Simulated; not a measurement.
# What NaMgBr3 (model cell, started as cubic perovskite with Mg in the octahedra) distorts into, part 2 of 3

Aim: this structure of NaMgBr3 (model cell, started as cubic perovskite with Mg in the octahedra) is to be tested for unstable modes, and one is followed downhill.

DFT PBE, scalar-relativistic, plane waves, PAW.

So far, highest frequency on the path or at a solved wavevector (cm⁻¹): step 2 (response at finite wavevector) 272. Also lowest frequency on the path (cm⁻¹): step 2 -78.9.

The structure was built from a prototype and need not be the compound's stable phase.

## Step 6: Relaxing from the distorted cell

Starting from the lowest point found, all atoms and the cell are let go, so that strain and other modes of the same symmetry can join in.

input.yaml

```yaml
crystal:
  lattice:
    - [5.3131069714, 0.0, 0.0]
    - [0.0, 5.3131069714, 0.0]
    - [0.0, 0.0, 10.6262139428]
  atoms:
    - { symbol: Na, position: [0.1114308311, -0.0183293471, 0.0] }
    - { symbol: Na, position: [-0.1114308311, 0.0183293471, 0.5] }
    - { symbol: Mg, position: [0.5, 0.5, 0.25] }
    - { symbol: Mg, position: [0.5, 0.5, 0.75] }
    - { symbol: Br, position: [0.5172182747, 0.4971677521, 0.5] }
    - { symbol: Br, position: [0.4827817253, 0.5028322479, 0.0] }
    - { symbol: Br, position: [0.5, 0.0, 0.25] }
    - { symbol: Br, position: [0.5, 0.0, 0.75] }
    - { symbol: Br, position: [0.0, 0.5, 0.25] }
    - { symbol: Br, position: [0.0, 0.5, 0.75] }
kpoints:
  mp_grid: { grid: [4, 4, 2] }
hamiltonian:
  xc: pbe
scf:
  occupations: { method: fixed }
output:
  forces: true
  stress: true
  eigenvalues: true
relax:
  adjacent_minimum: "off"
  f_tol: 0.002
  max_steps: 120
  cell: { stress_tol: 0.03 }
```

Launch:

```
dft run input.yaml --threads 4 --pin off --max-ram 14336MiB --backend cpu --events-out ev --progress --plain --runs-dir out
```

Numbers of over 12 decimals in the logs are rounded to 6 here.

The log of the run:

```text
[...]
Crystal: 10 atoms, lattice volume = 299.969 Å³
Basis set: ecut = 420 eV, 5851 PW (Γ), exchange–correlation on 72×72×144 points (8 copies of the dense FFT grid, shifted against one another)
Bands: 50, of which v1, the nominal top of the filled ones, is band 40 counted from 1 (39 counted from 0)
Symmetry: 4 space group operations
[...]
k-points: 20 of 32
[...]
SCF iter   1: F=—  HF=-23533.393328 eV  |F-HF|=—  |Δ(HF+E_count)|=         —  Δρ=5.80e-4  dr2=2.22e-3  ethr=1.77e-3  ⟨swp⟩=6.2  Hψ=4092  notcnv=0  defer=150
[...]
SCF iter   6: F=-23533.393862 eV  HF=-23533.393862 eV  |F-HF|=9.54e-9  |Δ(HF+E_count)|=   2.31e-7  Δρ=2.59e-6  dr2=1.99e-8  ethr=1.25e-10  ⟨swp⟩=18.3  Hψ=6676  notcnv=0
SCF 1 converged in 6 iterations: F = -23533.393862 eV  dr2 = 1.99e-8
[...]
relax step   1: F+E_penalty+E_count = -23533.39386231 eV  Δ(F+E_penalty+E_count) = +0.000e0 eV  max|allowed force component| = 1.651e-1 eV/Å  Δτ_max = 0.0000 Å  P = +0.238 GPa  Ω = 299.969 Å³  (6 SCF iters, dr2 threshold 1.00e-7 eV, accepted)
Crystal: 10 atoms, lattice volume = 304.275 Å³
Basis set: ecut = 420 eV, 5889 PW (Γ), exchange–correlation on 72×72×144 points (8 copies of the dense FFT grid, shifted against one another)
[...]
iter 1 solved again at ethr=5.50e-5 eV; its pass at ethr=3.10e-3 eV (dr2=4.40e-2 eV) is discarded
[...]
SCF iter   5: F=-23533.424625 eV  HF=-23533.424624 eV  |F-HF|=1.15e-6  |Δ(HF+E_count)|=   5.87e-6  Δρ=1.26e-5  dr2=4.53e-7  ethr=1.25e-9  ⟨swp⟩=14.9  Hψ=6598  notcnv=0
SCF 2 converged in 5 iterations: F = -23533.424625 eV  dr2 = 4.53e-7
relax step   2: F+E_penalty+E_count = -23533.42462534 eV  Δ(F+E_penalty+E_count) = -3.076e-2 eV  max|allowed force component| = 1.688e-1 eV/Å  Δτ_max = 0.0827 Å  P = -0.064 GPa  Ω = 304.275 Å³  energy of the carried Pulay correction = -2.386e-4 eV  (5 SCF iters, dr2 threshold 1.00e-6 eV, accepted)
Crystal: 10 atoms, lattice volume = 305.561 Å³
Basis set: ecut = 420 eV, 5911 PW (Γ), exchange–correlation on 72×72×144 points (8 copies of the dense FFT grid, shifted against one another)
[...]
SCF iter   6: F=-23533.487530 eV  HF=-23533.487529 eV  |F-HF|=9.75e-7  |Δ(HF+E_count)|=   1.16e-5  Δρ=8.08e-6  dr2=3.70e-7  ethr=1.25e-9  ⟨swp⟩=16.4  Hψ=6370  notcnv=0
SCF 3 converged in 6 iterations: F = -23533.487530 eV  dr2 = 3.70e-7
relax step   3: F+E_penalty+E_count = -23533.48753046 eV  Δ(F+E_penalty+E_count) = -6.291e-2 eV  max|allowed force component| = 1.172e-1 eV/Å  Δτ_max = 0.1951 Å  P = +0.057 GPa  Ω = 305.561 Å³  energy of the carried Pulay correction = -3.092e-4 eV  (6 SCF iters, dr2 threshold 1.00e-6 eV, accepted)
[...]
relax step   4: F+E_penalty+E_count = -23533.52438778 eV  Δ(F+E_penalty+E_count) = -3.686e-2 eV  max|allowed force component| = 4.785e-2 eV/Å  Δτ_max = 0.1952 Å  P = +0.084 GPa  Ω = 308.151 Å³  energy of the carried Pulay correction = -4.504e-4 eV  (6 SCF iters, dr2 threshold 8.59e-7 eV, accepted)
[...]
relax step   5: F+E_penalty+E_count = -23533.54038747 eV  Δ(F+E_penalty+E_count) = -1.600e-2 eV  max|allowed force component| = 1.145e-2 eV/Å  Δτ_max = 0.1987 Å  P = +0.053 GPa  Ω = 311.334 Å³  energy of the carried Pulay correction = -6.223e-4 eV  (7 SCF iters, dr2 threshold 1.43e-7 eV, accepted)
[...]
relax step   6: F+E_penalty+E_count = -23533.54088967 eV  Δ(F+E_penalty+E_count) = -5.022e-4 eV  max|allowed force component| = 6.574e-3 eV/Å  Δτ_max = 0.0191 Å  P = -0.014 GPa  Ω = 312.033 Å³  energy of the carried Pulay correction = -6.599e-4 eV  (5 SCF iters, dr2 threshold 3.56e-8 eV, accepted)
[...]
relax step   7: F+E_penalty+E_count = -23533.54094939 eV  Δ(F+E_penalty+E_count) = -5.971e-5 eV  max|allowed force component| = 7.402e-4 eV/Å  Δτ_max = 0.0050 Å  P = +0.000 GPa  Ω = 311.906 Å³  energy of the carried Pulay correction = -6.531e-4 eV  (5 SCF iters, dr2 threshold 2.70e-9 eV, accepted)
Basis set: ecut = 420 eV, 6059 PW (Γ), exchange–correlation on 72×80×150 points (8 copies of the dense FFT grid, shifted against one another)
[...]
SCF iter   7: F=-23533.541458 eV  HF=-23533.541458 eV  |F-HF|=2.55e-11  |Δ(HF+E_count)|=  9.09e-11  Δρ=3.68e-8  dr2=8.50e-12  ethr=1.00e-12  ⟨swp⟩=18.7  Hψ=6364  notcnv=0
SCF 8 converged in 7 iterations: F = -23533.541458 eV  dr2 = 8.50e-12
relax step   8: F+E_penalty+E_count = -23533.54145831 eV  Δ(F+E_penalty+E_count) = -5.089e-4 eV  max|allowed force component| = 7.492e-4 eV/Å  Δτ_max = 0.0000 Å  P = -0.003 GPa  Ω = 311.906 Å³  stress off target by 4.48e-3 GPa  SCF on the basis re-selected at this cell (its energy is not comparable with the rows above)  (7 SCF iters)
basis re-selected at this cell: Δ(F+E_penalty+E_count) = -5.089e-4 eV, ΔP = -0.003 GPa vs the last step (what re-selecting the basis moved, of the pressure what is left beyond the Pulay correction that the steps carried, after the strain that the cell walked since its last selection, with what the two solves' SCF thresholds leave and, on support functions, any second-order correction that the steps lacked; it is no measure of the basis error at this ecutwfc). The dense FFT grid was sized anew with the basis: this SCF ran on 36×40×75 points, the steps before it on 36×36×72, so part of this shift can come from that change (see relax.cell in the input reference). [rest of the remark cut]
SCF converged after 7 iterations
Free energy (F): -23533.541458 eV
[...]
Internal energy: -23533.541458 eV  (E = F + TS)
E sigma→0 (E₀):  -23533.541458 eV
Fermi energy:    1.605781 eV
[...]
--- Forces (eV/Å), atoms counted from 1 ---
  atom   1  Na     0.00015120     0.00023087     0.00000000
  atom   2  Na    -0.00015120    -0.00023087    -0.00000000
  atom   3  Mg    -0.00000000    -0.00000000     0.00000000
  atom   4  Mg    -0.00000000    -0.00000000     0.00000000
  atom   5  Br     0.00074923    -0.00005774    -0.00000000
  atom   6  Br    -0.00074923     0.00005774     0.00000000
  atom   7  Br    -0.00000000     0.00000000     0.00000000
  atom   8  Br    -0.00000000     0.00000000     0.00000000
  atom   9  Br    -0.00000000     0.00000000     0.00000000
  atom  10  Br    -0.00000000     0.00000000    -0.00000000
  max |Σ_I F_I| component: 5.05e-28 eV/Å
--- Stress (GPa, compression-positive) ---
       -0.001727       0.000182       0.000000
        0.000182      -0.004464       0.000000
        0.000000       0.000000      -0.002725
  P = ⅓ Tr σ = -0.0030 GPa (-0.030 kbar)
--- Band table (eV; the first three rows and the last of 20) ---
  k-point 0: bands = [... 36 lower, 0.9645, 1.1301, 1.1355, 1.1408, 4.0372, 5.2925, 6.1538, 7.0025, ... 6 higher]
  k-point 1: bands = [... 36 lower, 0.9080, 0.9080, 1.1343, 1.1343, 4.9704, 4.9704, 5.9085, 5.9085, ... 6 higher]
  k-point 2: bands = [... 36 lower, 0.8171, 0.8876, 0.9000, 1.1366, 4.9763, 5.9120, 6.6747, 7.1807, ... 6 higher]
  k-point 19: bands = [... 36 lower, 1.2226, 1.2226, 1.6036, 1.6036, 6.5567, 6.5567, 7.5644, 7.5644, ... 6 higher]
--- Relaxed structure (7 steps of the walk, 7 accepted, 1 SCFs on fresh bases) ---
  F+E_penalty+E_count = -23533.54145831 eV   max|allowed force component| = 7.492e-4 eV/Å   (the final SCF, on the basis selected at the relaxed cell)
  cell:  # Å, volume = 311.9063 Å³
    - [5.333433, -0.000264269, 0.0]
    - [-0.000264269, 5.403363, 0.0]
    - [0.0, 0.0, 10.823136]
  atoms:
    - { symbol: Na, position: [0.234908, -0.000142139, 0] }
    - { symbol: Na, position: [-0.234908, 0.000142139, 0.500000] }
    - { symbol: Mg, position: [0.500000, 0.500000, 0.250000] }
    - { symbol: Mg, position: [0.500000, 0.500000, 0.750000] }
    - { symbol: Br, position: [0.518335, 0.500059, 0.500000] }
    - { symbol: Br, position: [0.481665, 0.499941, 0] }
    - { symbol: Br, position: [0.5, -1.1858461261560205e-19, 0.250000] }
    - { symbol: Br, position: [0.5, -1.1858461261560205e-19, 0.750000] }
    - { symbol: Br, position: [1.3213713977167085e-19, 0.5, 0.250000] }
    - { symbol: Br, position: [1.3213713977167085e-19, 0.5, 0.750000] }
```

The job ended after 30 s (4 threads of Arm Neoverse V2, shared host; peak memory 0.81 GiB).

Relaxation path:

| step | energy less that of the first step (eV) | largest force component (eV/Å) | pressure (GPa) | volume (Å³) |
| --- | --- | --- | --- | --- |
| 1 | 0.0000 | 0.1651 | 0.24 | 299.97 |
| 2 | -0.0308 | 0.1688 | -0.06 | 304.28 |
| 3 | -0.0937 | 0.1172 | 0.06 | 305.56 |
| 4 | -0.1305 | 0.0478 | 0.08 | 308.15 |
| 5 | -0.1465 | 0.0114 | 0.05 | 311.33 |
| 6 | -0.1470 | 0.0066 | -0.01 | 312.03 |
| 7 | -0.1471 | 0.0007 | 0.00 | 311.91 |
| 8* | -0.1476 | 0.0007 | 0.00 | 311.91 |

Relaxation steps marked * repeat the geometry before them on a plane-wave basis chosen anew for their cell, so energy and pressure can jump there.

Forces are held to the 4 operations that the run works with; a distortion that breaks them can't arise in this run.

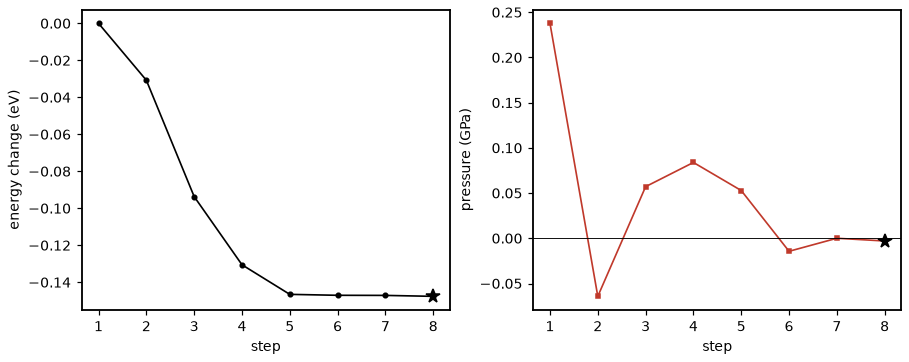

Energy and pressure along the relaxation. Stars mark steps on a basis chosen anew.

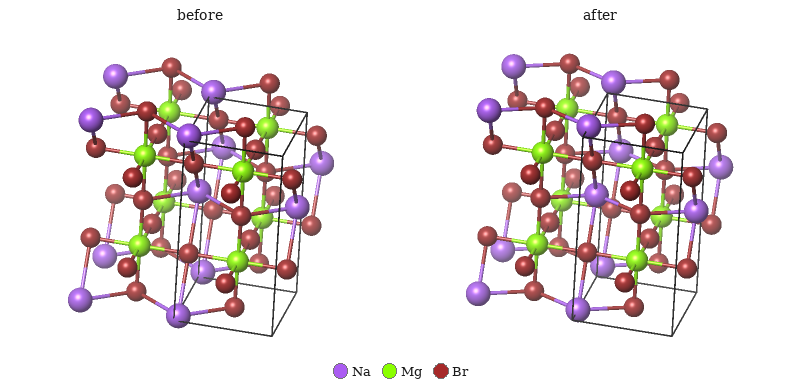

Before and after, at one scale.

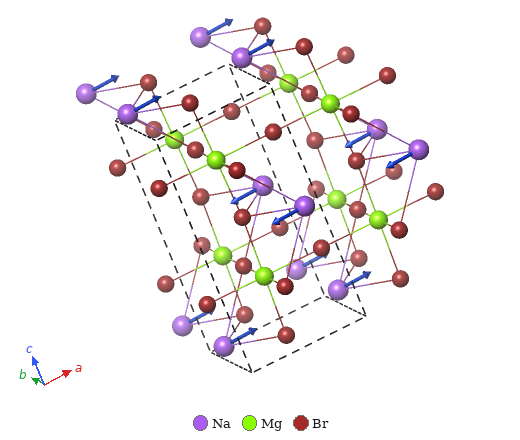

Displacements in the relaxation, exaggerated, measured against the changing cell; the longest in the cell stands for 0.67 Å. 2×2×1 cells are drawn. Some periodic images of atoms are drawn too.

| cell as run | before | after | change |
| --- | --- | --- | --- |
| a (Å) | 5.313 | 5.333 | +0.4 % |
| b (Å) | 5.313 | 5.403 | +1.7 % |
| c (Å) | 10.626 | 10.823 | +1.9 % |
| volume (Å³/atom) | 30.00 | 31.19 | +4.0 % |

The atoms that moved most (Å, as changes of fractional coordinates times the final cell):

| atom | dx | dy | dz | length |
| --- | --- | --- | --- | --- |
| Na1 | 0.659 | 0.098 | 0.000 | 0.666 |
| Na2 | -0.659 | -0.098 | 0.000 | 0.666 |
| Br5 | 0.006 | 0.016 | 0.000 | 0.017 |
| Br6 | -0.006 | -0.016 | 0.000 | 0.017 |

Final coordinates:

```cif
data_structure
_symmetry_space_group_name_H-M 'P 1'
_symmetry_Int_Tables_number 1
_cell_length_a 5.3334
_cell_length_b 5.4034
_cell_length_c 10.8231
_cell_angle_alpha 90.000
_cell_angle_beta 90.000
_cell_angle_gamma 90.006
_cell_volume 311.91
loop_
_atom_site_label
_atom_site_type_symbol
_atom_site_fract_x
_atom_site_fract_y
_atom_site_fract_z
_atom_site_occupancy
Na1 Na 0.23491 0.99986 0.00000 1
Na2 Na 0.76509 0.00014 0.50000 1
Mg3 Mg 0.50000 0.50000 0.25000 1
Mg4 Mg 0.50000 0.50000 0.75000 1
Br5 Br 0.51833 0.50006 0.50000 1
Br6 Br 0.48167 0.49994 0.00000 1
Br7 Br 0.50000 0.00000 0.25000 1
Br8 Br 0.50000 0.00000 0.75000 1
Br9 Br 0.00000 0.50000 0.25000 1
Br10 Br 0.00000 0.50000 0.75000 1
```

This step gave:

- pressure: -0.002972 GPa
- gap on the k-mesh: 2.431 eV
- volume per atom: 31.19 Å³

The distorted start has space group P2_1/m; the relaxation ends in Pmma.

## Step 7: The new phase in its own primitive cell

The relaxed structure is symmetrised, reduced to its primitive cell and relaxed tightly, as its phonons need.

input.yaml

```yaml
crystal:
  lattice:
    - [10.8231362988, 0.0, 0.0]
    - [0.0, 5.4033633187, 0.0]
    - [0.0, 0.0, 5.333433451]
  atoms:
    - { symbol: Na, position: [0.75, 0.5, 0.2349075626] }
    - { symbol: Na, position: [0.25, 0.5, 0.7650924374] }
    - { symbol: Mg, position: [0.5, 0.0, 0.5] }
    - { symbol: Mg, position: [0.0, 0.0, 0.5] }
    - { symbol: Br, position: [0.25, 0.0, 0.5183349262] }
    - { symbol: Br, position: [0.75, 0.0, 0.4816650738] }
    - { symbol: Br, position: [0.5, 0.5, 0.5] }
    - { symbol: Br, position: [0.0, 0.5, 0.5] }
    - { symbol: Br, position: [0.5, 0.0, 0.0] }
    - { symbol: Br, position: [0.0, 0.0, 0.0] }
kpoints:
  mp_grid: { grid: [2, 4, 4] }
hamiltonian:
  xc: pbe
scf:
  occupations: { method: fixed }
output:
  forces: true
  stress: true
  eigenvalues: true
relax:
  adjacent_minimum: "off"
  f_tol: 0.001
  max_steps: 60
  cell: { stress_tol: 0.01 }
```

The log of the run:

```text
[...]
Crystal: 10 atoms, lattice volume = 311.906 Å³
Basis set: ecut = 420 eV, 6063 PW (Γ), exchange–correlation on 150×80×72 points (8 copies of the dense FFT grid, shifted against one another)
Bands: 50, of which v1, the nominal top of the filled ones, is band 40 counted from 1 (39 counted from 0)
Symmetry: 8 space group operations
[...]
k-points: 18 of 32
[...]
- { symbol: Na, position: [0.25, 0.5, 0.765092] }
    - { symbol: Mg, position: [0.5, 0.0, 0.500000] }
    - { symbol: Mg, position: [0.0, 0.0, 0.500000] }
    - { symbol: Br, position: [0.25, 0.0, 0.518335] }
    - { symbol: Br, position: [0.75, 0.0, 0.4816650738] }
    - { symbol: Br, position: [0.5, 0.5, 0.500000] }
    - { symbol: Br, position: [0.0, 0.5, 0.500000] }
    - { symbol: Br, position: [0.5, 0.0, 0.0] }
    - { symbol: Br, position: [0.0, 0.0, 0.0] }
[key lines of the parts left out:]
SCF converged after 8 iterations
Free energy (F): -23533.541459 eV
Fermi energy:    1.605783 eV
P = ⅓ Tr σ = -0.0030 GPa (-0.030 kbar)
```

It took 8.3 s on 4 threads; peak memory 0.79 GiB.

Little changed from the start: no atom moved by 0.005 Å and no cell edge by 0.1 %.

Numbers from this step:

| Item | Value |
| --- | --- |
| direct gap on mesh | 2.896 eV |

The largest force component left is 0.75 meV/Å and the pressure is -0.003 GPa, within the tolerances set. The cell now holds 31.19 Å³/atom.

(Continued in part 3 of 3.)

[Logs are printed without paths, hosts, clocks, repeated set-up lines and the standing remarks that a program may print on its own settings, such as how far it seeks lower states.]

[Hosts, paths, dates, database ids (printed as entryN), source tags and the programs' standing remarks are cut or masked in the printed files.]
